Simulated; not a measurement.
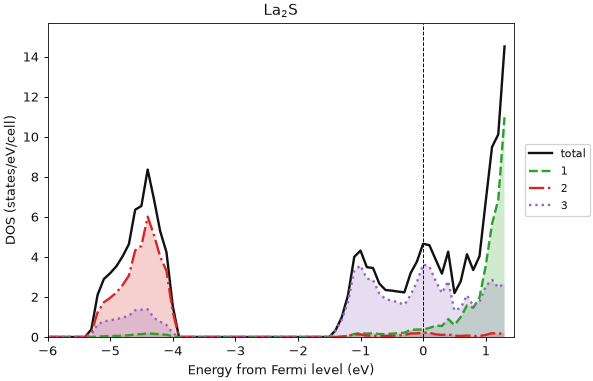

Density of states. Energies are counted from the Fermi level. The partial curves are projected on Löwdin-orthogonalised atomic shells.

Structure: La2S, space group Fm-3m, 3 atoms in the cell.

Computed with an electronic-structure code: DFT PBE, scalar-relativistic, plane waves, PAW, no spin polarisation, 12×12×12 k mesh, 420 eV cutoff, Gaussian smearing of 0.1 eV.

Q: The numbered curves are projections. Which is which? The candidates: La 4f, La 5d, S 3p.

A: 1 is La 4f; 2 is S 3p; 3 is La 5d.

Q: Metal or insulator, and how many states lie at the Fermi level?

A: It is a metal. The density of states at the Fermi level isn't well fixed here: it changes fast, and within 0.3 eV it runs from 2.2 to 4.7 per eV and cell.

The structure is an invented one, so it need not be a known or stable phase. The run has no spin polarisation, and a density of states this high at the Fermi level may favour a magnetic state.

Time and hardware: the PBE single point behind this (3 atoms in its input) took 33 s of wall time on one thread of Arm Neoverse V1, with a peak memory of 0.43 GiB. The host was shared with other jobs. The program was a development build.
